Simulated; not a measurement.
Nudged elastic band of AlBH5O2F (part 2 of 2)

AlBH5O2F; RHF/6-31G*. The run did not end well. It belongs to a series of runs on one base structure; here: band between the two ends.

Geometry of the input (Å):
```
B  -0.1186  -0.1239  -0.5182
F  -0.5207  -1.1599  0.2165
O  1.1477  -0.0880  -0.9657
H  1.6812  -0.7920  -0.6211
H  -0.9054  0.6799  -0.8784
O  0.2208  1.0362  1.8121
Al 0.8691  2.4771  2.4542
H  0.9065  2.6566  4.0270
H  1.4007  3.5472  1.4307
H  -0.1606  0.3472  2.3357
```

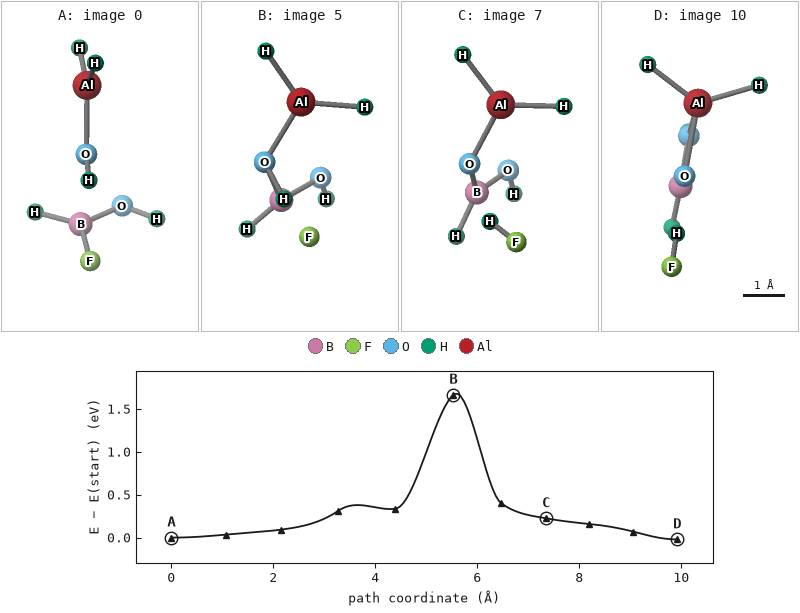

**Figure 1.** Images of the last band (counted from 0; ball-and-stick, seen at an oblique angle) above the energy along the path; the line is a cubic interpolation that uses the forces. The highest image is number 5, 1.665 eV above the start and 1.687 eV above the end (the climbing image); the end lies 0.022 eV below the start. The path is 9.92 Å long. The band had not converged after 60 iterations.

```
Unfinished report: {"positions_ang":[[0.06829116881732768,0.30816843731490945,0.06254378027690496],[-0.843647623302988,-0.4354471843831826,1.2597273682559529],[1.388086806552899,-0.1117047694286511,0.08668929765751024],[1.54738346748928,-0.7912978071432294,-0.531178069134316],[-0.5803371867124157,0.17784600653095484,-0.9183729029364747],[-0.1585531083541968,1.5518681365653155,0.8705515907127892],[1.0385872170891364,2.194356769540988,1.997885873828747],[1.6908945134186941,1.181685483512887,3.00739380423812],[1.1591442378564507,3.7627304443560976,2.0696565499348183],[-0.7890494928541896,0.7421954931339113,1.3880017071659507]],"unchecked":["starts","cluster_reference","orbital_swaps","neighbouring_geometries","increment"],"mean_field":{"relativity":"none","state":{"energy":{"ev":-14115.79470565895,"hartree":-518.7458874036657},"converged":true,"gradient_ev":0.000024272060640941247,"stability":{"kind":"minimum","curvature_ev":41.237348168390625},"curvature_floor_ev":0.00030000000000000003,"spin_squared":2.1316282072803006e-14},"others":[],"fillings":{"estimated":0,"unestimated":0,"tried":0,"untried":0,"excluded_magnetic_sites":0},"n_dropped_functions":0,"n_trapped_functions":0,"passes":{"evaluations":4,"products":27},"factors":{"origin":"Cholesky decomposition","count":912,"bound_ev":0.0007382230769150621},"gradient_stop_ev":0.00009,"reference_kind":"stationary","symmetry":{"irreps":["A"],"axes":[[0.9850826029910836,-0.15401256586343,0.0767619361433353],[0.15619302322990816,0.9874534639919451,-0.023224899237875248],[-0.07222191342392016,0.034868123070660485,0.996778916919352]],"occupied":[{"A":24},{"A":24}]},"held":{"pivots":912,"left_out":0,"joined":0},"density_repulsion":{"missed_ev":0.00003306223087122345,"excess_ev":0.0,"most_excess_ev":0.0001296,"are_drawn_again":false,"n_first_factors":912,"energy_change_ev":0.0,"n_dropped_ends":0}},"factors":{"origin":"Cholesky decomposition","count":912,"bound_ev":0.0007382230769150621},"n_frozen":0,"n_occupied":[24,24],"n_virtual":[65,65],"reference":{"ev":-14115.79470565895,"hartree":-518.7458874036657},"total":{"ev":-14115.79470565895,"hartree":-518.7458874036657},"forces_ev_per_angstrom":[[0.16669219702928584,-0.3190777983763548,0.08163732496252409],[-0.021675248320832265,-0.3146723944359008,-0.28975471661000324],[-0.5212679857792925,0.9252997918230289,0.6985463726841575],[0.2645591335805415,-0.6048357952415601,-0.5536755723554286],[-0.06094506730158212,0.12459905810802399,-0.09951799885148191],[-0.016983773776752267,-0.3098978170101993,0.21209592825771895],[0.029732746262953767,-0.012527552685943298,0.007616738560792644],[-0.005869775220446228,0.09331155033736978,-0.010095380933597456],[0.06938120812446144,-0.061953869151417255,-0.13199400989573806],[0.09637656539920621,0.4797548266322039,0.08514131417770186]],"charge_distribution":{"dipole_moment_e_ang":[0.2667454169545449,0.26840662576404295,-0.00004756654350982366],"mulliken_charges_e":[0.7989701293464604,-0.5724229633499451,-0.7601050116912873,0.45984955111135517,-0.11165255843115296,-0.9527152294498951,0.8385718963808362,-0.13501263513863915,-0.15310803524950556,0.5876248564718068],"lowdin_charges_e":[-0.31556833039999876,-0.27059561804272647,-0.18983789267110573,0.3221442764704511,-0.020551105944473402,-0.1711528729433649,0.3939099657496339,-0.09707349589439018,-0.10305110073325485,0.45177617440924245]},"n_threads":1,"memory_gib":1.7045454550534487,"seconds":{"hamiltonian":1.596051219,"orbitals":0.0,"second_order":0.0,"solver_start":0.0,"cycles":0.0,"cycle":0.0,"perturbative":0.0,"full_ci_increment":0.0,"forces":0.0}}
this run last wrote the band of iteration 60 to [file]
Error: NEB band did not converge after 60 iterations: max|band force component| = 8.93e-1 eV/Å (threshold 3.0e-2); raise `neb.max_iterations` in a new run, which can start from the last band evaluated (`neb.initial_path`, with `crystal.atoms` and `neb.final_atoms` set to its first and last images), add images, or start from endpoints closer to local minima. Where this run's directory can be resumed (`checkpoint.write`), a resume goes on for up to `neb.max_iterations` more; to start a new run from the last band, take its images' positions from the `neb_iteration` event of iteration 60 (`data.images[].positions_ang`), in the event stream of the run that computed that iteration (not this run's, if it was resumed behind it). With `checkpoint.write`, `steps/00-neb/state/checkpoint.json` in the run directory holds the last saved band, under `neb.evaluated.images[].positions_ang` (a band under a hybrid functional on support functions is neither saved nor resumed: `neb.initial_path` says where its path is): check the last entry of `neb.iterations` there, which is earlier than 60 if that iteration was not saved or its write failed. If the band's step has no `state` directory and holds `state.next`, a write was cut short, and the file is under `state.next` instead (behind a loss of power it can be under `state.prev`)
this run wrote the band of iteration 60 to [file] as well, whether or not its events were kept: a new run's `neb.initial_path` can list its `images[].positions_ang`
a run's events are kept only if it was started with --events-out <file>, and are in that file
```

### The last band as extended XYZ (Å, eV, eV/Å)
```
10
Properties=species:S:1:pos:R:3:forces:R:3 image=0 energy=-14117.46015
B    -0.1186   -0.1239   -0.5182    0.0055   0.0026   0.0024
F    -0.5207   -1.1599    0.2165   -0.0078  -0.0018   0.0024
O     1.1477   -0.0880   -0.9657    0.0037  -0.0026  -0.0080
H     1.6812   -0.7920   -0.6211   -0.0066   0.0092   0.0001
H    -0.9054    0.6799   -0.8784    0.0039  -0.0073   0.0028
O     0.2208    1.0362    1.8121    0.0078   0.0263   0.0212
Al    0.8691    2.4771    2.4542   -0.0043  -0.0241   0.0020
H     0.9065    2.6566    4.0270   -0.0060  -0.0023  -0.0251
H     1.4007    3.5472    1.4307   -0.0021  -0.0066   0.0081
H    -0.1606    0.3472    2.3357    0.0059   0.0065  -0.0060
10
Properties=species:S:1:pos:R:3:forces:R:3 image=1 energy=-14117.42528
B    -0.1089   -0.2301   -0.4741    0.0095  -0.0172  -0.0422
F    -0.4216   -1.0969    0.4956   -0.0155  -0.0093  -0.0361
O     1.1364   -0.2447   -0.9754   -0.0178   0.0074  -0.0236
H     1.7092   -0.8534   -0.5284    0.0150  -0.0059   0.0035
H    -0.9518    0.4429   -0.9475   -0.0045  -0.0252  -0.0568
O     0.0665    1.3706    1.5451   -0.0340  -0.0275   0.0623
Al    0.8922    2.5383    2.4700    0.0057   0.0134   0.0304
H     1.1512    2.1867    3.9886    0.0315   0.0557   0.0403
H     1.3373    3.8731    1.7668    0.0114  -0.0095  -0.0110
H    -0.2896    0.5938    1.9523   -0.0013   0.0180   0.0334
10
Properties=species:S:1:pos:R:3:forces:R:3 image=2 energy=-14117.36734
B    -0.0550   -0.3081   -0.3842    0.1064  -0.0535  -0.0872
F    -0.2945   -1.0003    0.7345   -0.0296  -0.0023  -0.0456
O     1.1799   -0.3384   -0.9084   -0.1694   0.0546  -0.0908
H     1.7840   -0.8743   -0.4162    0.1082  -0.0623   0.0986
H    -0.9419    0.2489   -0.9196   -0.0074  -0.0385  -0.0951
O    -0.1758    1.7194    1.3635   -0.0771   0.0384   0.1233
Al    0.9088    2.5074    2.4147   -0.0079   0.0249   0.0394
H     1.4058    1.7071    3.6863    0.0270   0.0412   0.0141
H     1.3287    3.9836    2.0706    0.0540  -0.0031  -0.0259
H    -0.6194    0.9351    1.6517   -0.0042   0.0006   0.0692
10
Properties=species:S:1:pos:R:3:forces:R:3 image=3 energy=-14117.14801
B     0.0140   -0.2212   -0.1342    0.0631  -0.1299  -0.1971
F    -0.2734   -0.9490    0.9481    0.1066  -0.0946  -0.1382
O     1.2896   -0.1440   -0.5806   -0.1883   0.0316  -0.2818
H     1.8591   -0.8462   -0.3123    0.1550  -0.0550   0.4225
H    -0.8695    0.1830   -0.7980   -0.1042   0.0623  -0.0259
O    -0.2607    1.7669    1.1335   -0.1174   0.1019   0.1591
Al    0.9456    2.3066    2.2227   -0.0576   0.0571   0.0489
H     1.5633    1.3107    3.2843   -0.0016   0.0079  -0.0432
H     1.3211    3.8330    2.1502    0.1286   0.0022  -0.0371
H    -1.0681    1.3405    1.3790    0.0157   0.0165   0.0928
10
Properties=species:S:1:pos:R:3:forces:R:3 image=4 energy=-14117.12386
B     0.0089    0.0157    0.1878   -0.0047  -0.0893   0.0474
F    -0.4930   -0.8183    1.1615    0.0518  -0.1276  -0.0830
O     1.4136   -0.0084    0.0209   -0.0672   0.1972   0.2326
H     1.6780   -0.6243   -0.6455    0.1162   0.0504   0.0000
H    -0.6857    0.0545   -0.7967    0.0841   0.0092   0.0103
O    -0.1743    1.4818    0.9226   -0.0669   0.0107   0.0308
Al    1.0455    2.1062    2.0631    0.0650  -0.1274  -0.1302
H     1.6177    1.1941    3.1967    0.0342  -0.0674  -0.0484
H     1.2033    3.6765    2.0324    0.0509  -0.1121  -0.1352
H    -1.0931    1.5028    1.1500   -0.2636   0.2564   0.0757
10
Properties=species:S:1:pos:R:3:forces:R:3 image=5 energy=-14115.79471
B     0.0683    0.3082    0.0625    0.1667  -0.3191   0.0816
F    -0.8436   -0.4354    1.2597   -0.0217  -0.3147  -0.2898
O     1.3881   -0.1117    0.0867   -0.5213   0.9253   0.6985
H     1.5474   -0.7913   -0.5312    0.2646  -0.6048  -0.5537
H    -0.5803    0.1778   -0.9184   -0.0609   0.1246  -0.0995
O    -0.1586    1.5519    0.8706   -0.0170  -0.3099   0.2121
Al    1.0386    2.1944    1.9979    0.0297  -0.0125   0.0076
H     1.6909    1.1817    3.0074   -0.0059   0.0933  -0.0101
H     1.1591    3.7627    2.0697    0.0694  -0.0620  -0.1320
H    -0.7890    0.7422    1.3880    0.0964   0.4798   0.0851
10
Properties=species:S:1:pos:R:3:forces:R:3 image=6 energy=-14117.06101
B     0.2877    0.4997   -0.1421    0.0256   0.2440  -0.1343
F    -1.0335   -0.4894    1.8670   -0.2279   0.0658   0.1900
O     1.5467    0.0061   -0.1579    0.1623  -0.2611  -0.1702
H     1.6453   -0.7785   -0.6849    0.0191   0.2364   0.0907
H    -0.5643    0.0517   -0.8442    0.0444   0.0490   0.0099
O     0.0274    1.5464    0.6871    0.1022  -0.0303  -0.0407
Al    0.9836    2.2495    1.9503    0.0048  -0.0050  -0.0148
H     1.7142    1.2967    2.9649    0.0339   0.0482  -0.0051
H     0.9122    3.8157    2.0898    0.0374   0.0043  -0.0571
H    -0.9983    0.3826    1.5628   -0.2019  -0.3512   0.1316
10
Properties=species:S:1:pos:R:3:forces:R:3 image=7 energy=-14117.23577
B     0.4038    0.4544   -0.1691   -0.0811   0.0255   0.0358
F    -1.4109   -0.4117    2.2020   -0.1270  -0.1701   0.1750
O     1.7281    0.2004   -0.3164    0.1251  -0.1390  -0.1312
H     1.9220   -0.5018   -0.9251   -0.0057   0.1747   0.0927
H    -0.4110   -0.1304   -0.8143    0.0150   0.0051  -0.0118
O     0.0280    1.3779    0.7387   -0.0053  -0.0471   0.0188
Al    0.9382    2.2046    1.9607    0.0055  -0.0238  -0.0110
H     1.5910    1.3473    3.1038    0.0358   0.0164   0.0074
H     0.9553    3.7785    1.9006    0.0004  -0.0216  -0.0345
H    -1.2237    0.2612    1.6120    0.0371   0.1797  -0.1413
10
Properties=species:S:1:pos:R:3:forces:R:3 image=8 energy=-14117.30165
B     0.4418    0.3969   -0.0690    0.0320  -0.0040  -0.0027
F    -1.8248   -0.4900    2.0680   -0.0783  -0.0446   0.0629
O     1.7893    0.5002   -0.2705   -0.0530   0.0632   0.0607
H     2.1517   -0.0920   -0.9120    0.0391  -0.0119  -0.0644
H    -0.2289   -0.3541   -0.7018    0.0087   0.0015  -0.0178
O    -0.0727    1.1898    0.8886    0.0075  -0.0306   0.0097
Al    0.9677    2.1450    1.9147    0.0032  -0.0163  -0.0031
H     1.7337    1.4004    3.0680    0.0000   0.0072   0.0124
H     0.9606    3.7051    1.7021    0.0062  -0.0226  -0.0294
H    -1.3977    0.1789    1.6049    0.0346   0.0581  -0.0283
10
Properties=species:S:1:pos:R:3:forces:R:3 image=9 energy=-14117.39046
B     0.4284    0.3600    0.0345   -0.0669  -0.0056   0.0256
F    -2.1072   -0.6046    1.9278   -0.0581  -0.0330   0.0199
O     1.7427    0.7877   -0.1007    0.1024  -0.0013  -0.0561
H     2.2975    0.3677   -0.7483   -0.0522   0.1565   0.1535
H    -0.0465   -0.4717   -0.6633    0.0244   0.0025  -0.0211
O    -0.1772    1.0022    1.0327   -0.0440  -0.0319   0.0159
Al    1.0613    2.0459    1.7655    0.0330  -0.0402  -0.0534
H     1.8821    1.4528    2.9710    0.0139  -0.0173  -0.0259
H     0.9734    3.5840    1.4340    0.0543  -0.0403  -0.0747
H    -1.5337    0.0563    1.6397   -0.0069   0.0108   0.0162
10
Properties=species:S:1:pos:R:3:forces:R:3 image=10 energy=-14117.48175
B     0.4938    0.2458    0.1531    0.0281   0.0120   0.0035
F    -2.4428   -0.5293    1.7433    0.0190   0.0128  -0.0017
O     1.7098    0.9630   -0.0038   -0.0174  -0.0104  -0.0018
H     2.3305    0.8094   -0.7024   -0.0024   0.0016   0.0020
H     0.1713   -0.6088   -0.5973   -0.0069  -0.0023   0.0005
O    -0.1078    0.7239    1.2256    0.0013   0.0015  -0.0057
Al    1.1337    1.9719    1.6784   -0.0022  -0.0022   0.0037
H     2.1066    1.5814    2.8570   -0.0022   0.0019  -0.0028
H     0.7941    3.4598    1.2803    0.0009  -0.0030   0.0013
H    -1.6683   -0.0367    1.6586   -0.0181  -0.0119   0.0010
```

### Outcome

- outcome: not converged
- highest image above the start (band not converged): 1.665 eV
- highest image above the end: 1.687 eV
- hardware: 1 thread of Arm Neoverse V1, 24 GiB of memory available, shared host
- wall time: 14 min
- peak memory: 0.18 GiB

### Diagnosis

The run did not converge: “NEB band did not converge after 60 iterations: max|band force component| = 8.93e-1 eV/Å (threshold 3.0e-2); raise `neb.max_iterations` in a new run, which can start from the last band evaluated (`neb.initial_path`, with `crystal.atoms` and `neb.final_atoms` set to its first and last images), add images, or start from endpoints closer to local minima …” Its last values aren't those of a finished run.
